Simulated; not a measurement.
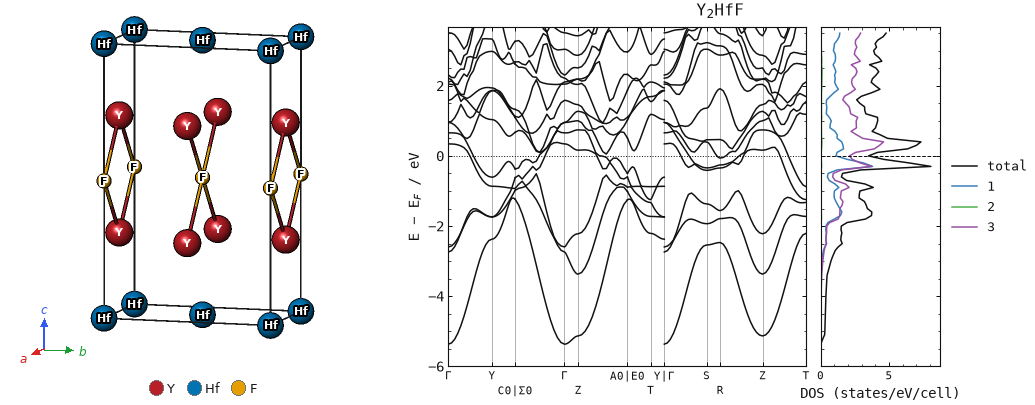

Band structure and density of states, beside the structure. Energies are counted from the Fermi level. The partial curves are projected on Löwdin-orthogonalised atomic shells.

Structure: Y$_{2}$HfF, space group Cmmm, 4 atoms in the cell.

Method: DFT PBE, scalar-relativistic, plane waves, PAW, no spin polarisation, 16×16×6 k mesh, 420 eV cutoff, Gaussian smearing of 0.1 eV.

> The numbered curves are projections. Which is which? The candidates: F 2p, Hf 5d, Y 4d.

1 is Hf 5d; 2 is F 2p; 3 is Y 4d.

> Is there a gap at the Fermi level?

A metal: bands cross the Fermi level along this path.

The structure is an invented one, so it need not be a known or stable phase. The electron count is odd and the run has no spin polarisation, so a magnetic state may lie lower. Spin-orbit coupling is left out, which matters for Hf.

The PBE single point behind this (4 atoms in its input) took 52 s on one thread of AMD EPYC 9R45 (Zen 5), with a peak memory of 1.4 GiB. The host was shared, so the time is rough. The program was a development build.
